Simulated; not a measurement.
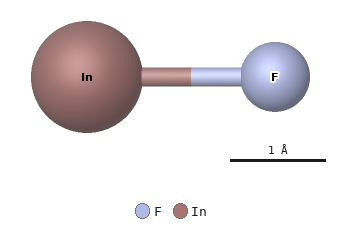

The structure as given in the input (ball-and-stick view, seen on its broad side). Sticks mark near contacts.

Run report: InF (charge +1), geometry relaxation

- system: InF, charge +1, multiplicity 2
- method: SVWN5/def2-TZVP, UKS, core potentials def2-TZVP

The geometry was optimised with SVWN5/def2-TZVP. Figures and captions count atoms from 1; the log counts them from 0 in places.

Input file
```yaml
crystal:
  periodic: [false, false, false]
  atoms:
    - symbol: F
      position_ang: [-0.000000, -0.000000, 0.021921]
    - symbol: In
      position_ang: [0.000000, 0.000000, 2.003569]
basis:
  gaussian: {orbitals: def2-TZVP}
total_charge: 1
magnetization: {spin_polarized: true, initial_magnetization: 1}
hamiltonian: {xc: {name: SVWN5}}
relax: {}
```

Command:
```bash
dft run job.yaml --threads 1 --pin off --max-ram 3480MiB --events-out events.jsonl --progress --plain --runs-dir runs
```

Log
```
The last accepted step is kept in runs//last_step.txt (removed where the run ends without a failure and the disk answers)
Functional definition: SVWN5
  name "SVWN5"
  exchange = slater_x
  correlation = vwn5_c
544 factors; their error is unknown
mean field evaluation 1: about -7832.1705 eV, gradient 9.1e1 eV
mean field evaluation 2: about -7497.5331 eV, gradient 1.9e2 eV
mean field evaluation 4: about -7857.2248 eV, gradient 1.3e1 eV
mean field evaluation 8: about -7857.7395 eV, gradient 1.1e-1 eV
mean field evaluation 16: about -7857.7368 eV, gradient 5.0e-5 eV
mean field -7857.73677731 eV, -288.7665004009 hartree, gradient 5.0e-5 eV, S^2 0.751795; 3 other end points of the search recorded, 0 dependent functions left out
the calculation of the forces begins
reference -7857.73680629 eV, -288.7665014657 hartree; 15, 14 occupied and 66, 67 virtual orbitals, 544 factors
relax step   1: F+E_penalty+E_count = -7857.73677731 eV  Δ(F+E_penalty+E_count) = +0.000e0 eV  max|allowed force component| = 1.277e0 eV/Å  Δτ_max = 0.0000 Å  (76 SCF iters, accepted)
these checks for a lower state are left out or cut short: starts, cluster_reference, orbital_swaps, neighbouring_geometries, increment
544 factors; their error is unknown
mean field evaluation 32: about -7857.7723 eV, gradient 3.3e0 eV
mean field -7857.78673714 eV, -288.7683363906 hartree, gradient 2.4e-5 eV, S^2 0.751530; 0 other end points of the search recorded, 0 dependent functions left out
the calculation of the forces begins
reference -7857.78676622 eV, -288.7683374594 hartree; 15, 14 occupied and 66, 67 virtual orbitals, 544 factors
relax step   2: F+E_penalty+E_count = -7857.78673714 eV  Δ(F+E_penalty+E_count) = -4.996e-2 eV  max|allowed force component| = 3.864e-1 eV/Å  Δτ_max = 0.0290 Å  (30 SCF iters, accepted)
these checks for a lower state are left out or cut short: starts, cluster_reference, orbital_swaps, neighbouring_geometries, increment
544 factors; their error is unknown
mean field -7857.79052932 eV, -288.7684757507 hartree, gradient 1.9e-5 eV, S^2 0.751441; 0 other end points of the search recorded, 0 dependent functions left out
the calculation of the forces begins
reference -7857.79055846 eV, -288.7684768217 hartree; 15, 14 occupied and 66, 67 virtual orbitals, 544 factors
relax step   3: F+E_penalty+E_count = -7857.79052932 eV  Δ(F+E_penalty+E_count) = -3.792e-3 eV  max|allowed force component| = 6.102e-2 eV/Å  Δτ_max = 0.0113 Å  (30 SCF iters, accepted)
these checks for a lower state are left out or cut short: starts, cluster_reference, orbital_swaps, neighbouring_geometries, increment
544 factors; their error is unknown
mean field -7857.79061489 eV, -288.7684788953 hartree, gradient 5.8e-6 eV, S^2 0.751454; 0 other end points of the search recorded, 0 dependent functions left out
the calculation of the forces begins
reference -7857.79064402 eV, -288.7684799659 hartree; 15, 14 occupied and 66, 67 virtual orbitals, 544 factors
relax step   4: F+E_penalty+E_count = -7857.79061489 eV  Δ(F+E_penalty+E_count) = -8.557e-5 eV  max|allowed force component| = 1.050e-2 eV/Å  Δτ_max = 0.0017 Å  (31 SCF iters, accepted)
these checks for a lower state are left out or cut short: starts, cluster_reference, orbital_swaps, neighbouring_geometries, increment
544 factors; their error is unknown
mean field -7857.79061753 eV, -288.7684789926 hartree, gradient 2.9e-5 eV, S^2 0.751452; 0 other end points of the search recorded, 0 dependent functions left out
the calculation of the forces begins
reference -7857.79064667 eV, -288.7684800632 hartree; 15, 14 occupied and 66, 67 virtual orbitals, 544 factors
relax step   5: F+E_penalty+E_count = -7857.79061753 eV  Δ(F+E_penalty+E_count) = -2.647e-6 eV  max|allowed force component| = 2.796e-5 eV/Å  Δτ_max = 0.0003 Å  (22 SCF iters, accepted)
544 factors; their error is unknown
mean field evaluation 64: about -7503.6975 eV, gradient 1.9e2 eV
```

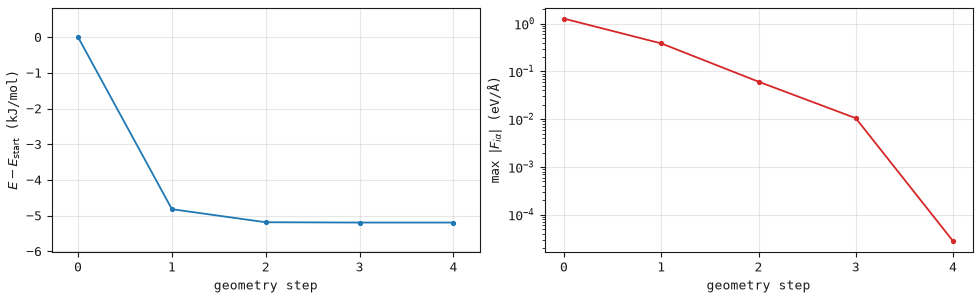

Progress of the relaxation, step by step (the first geometry is step 0 here and step 1 in the log).

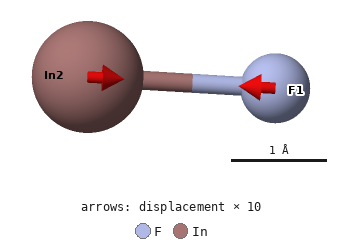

The starting structure with the displacements as red arrows, magnified 10 times (ball-and-stick view, seen at a tilt). The two geometries are laid on each other by the best rigid fit. Over 4 geometry steps the energy falls by 5.19 kJ/mol. Largest force component: 1.3 eV/Å at the start, under 0.0001 eV/Å at the end. The largest moves after the best rigid fit, 0.039 Å, are those of F1 and In2. By element the largest moves are In 0.039 Å, F 0.039 Å. Distances before and after: F1–In2 1.982 → 1.904 Å. (Atoms are counted from 1 in the order of the input.)

```
mean field -7857.79061753 eV, -288.7684789926 hartree, gradient 2.9e-5 eV, S^2 0.751452; 4 other end points of the search recorded, 0 dependent functions left out
the calculation of the forces begins
reference -7857.79064667 eV, -288.7684800632 hartree; 15, 14 occupied and 66, 67 virtual orbitals, 544 factors
Total energy: -7857.79064667 eV, -288.7684800632 hartree
Atom 0 at    -0.000000    -0.000000     0.060800 Å, force    -0.000000    -0.000000     0.000028 eV/Å
Atom 1 at     0.000000     0.000000     1.964690 Å, force     0.000000     0.000000    -0.000028 eV/Å
Dipole moment:    -0.000000     0.000000     0.711591 e Å
```

Trajectory as extended XYZ (Å, eV, eV/Å), 5 frames, from step=1 to step=5
```
2
Properties=species:S:1:pos:R:3:forces:R:3 step=1 energy=-7857.73678
F     0.0000    0.0000    0.0219    0.0000   0.0000   1.2766
In    0.0000    0.0000    2.0036    0.0000   0.0000  -1.2766
2
Properties=species:S:1:pos:R:3:forces:R:3 step=2 energy=-7857.78674
F     0.0000    0.0000    0.0510    0.0000   0.0000   0.3864
In    0.0000    0.0000    1.9745    0.0000   0.0000  -0.3864
2
Properties=species:S:1:pos:R:3:forces:R:3 step=3 energy=-7857.79053
F     0.0000    0.0000    0.0623    0.0000   0.0000  -0.0610
In    0.0000    0.0000    1.9632    0.0000   0.0000   0.0610
2
Properties=species:S:1:pos:R:3:forces:R:3 step=4 energy=-7857.79061
F     0.0000    0.0000    0.0605    0.0000   0.0000   0.0105
In    0.0000    0.0000    1.9649    0.0000   0.0000  -0.0105
2
Properties=species:S:1:pos:R:3:forces:R:3 step=5 energy=-7857.79062
F     0.0000    0.0000    0.0608    0.0000   0.0000   0.0000
In    0.0000    0.0000    1.9647    0.0000   0.0000   0.0000
```

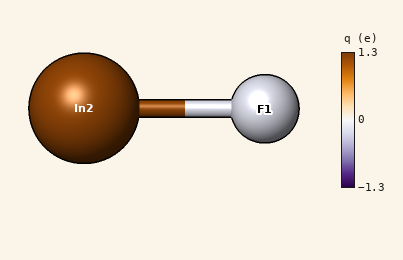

Mulliken charges, as the colour of each atom (ball-and-stick view, seen at a tilt; atoms are numbered from 1 in the order of the input). By element: F −0.19 and In +1.19 e.

Key numbers

| quantity | value |
| --- | --- |
| outcome | converged |
| total energy | −288.768480 hartree |
| basis functions | 81 |
| largest force | 0.000 eV/Å |
| ⟨S²⟩ | 0.751 |
| SCF solution under orbital rotations | stable |
| hardware | 1 thread of Arm Neoverse V1, 24 GiB of memory available, shared host |
| wall time | 9.3 s |
| peak memory | 0.13 GiB |
